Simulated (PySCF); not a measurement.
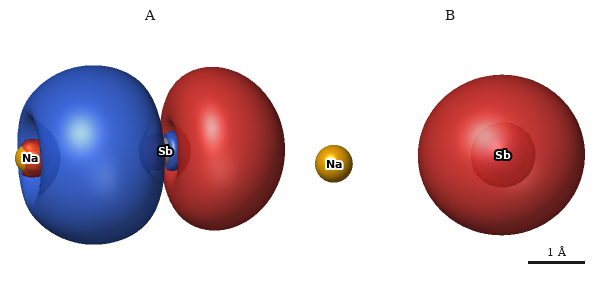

Figure 1: NaSb (charge −1, quartet). Two frontier β-spin orbitals, each drawn at the value that holds 80 % of its norm (red and blue are the two phases), in no order; of a degenerate pair one member is drawn.

Core potentials replace the inner electrons of Sb.

Level of theory: PBE0/def2-SVPD, non-relativistic Hamiltonian with scalar-relativistic core potentials where named, at a bond length of 3.144 Å in PySCF.

### Label each orbital by symmetry, say whether it is occupied, and order them by energy.

Orbital B: σ, occupied in this spin, −7.99 eV; almost wholly on Sb.
Orbital A: σ, occupied in this spin, −0.61 eV; mainly on Sb (70 %).
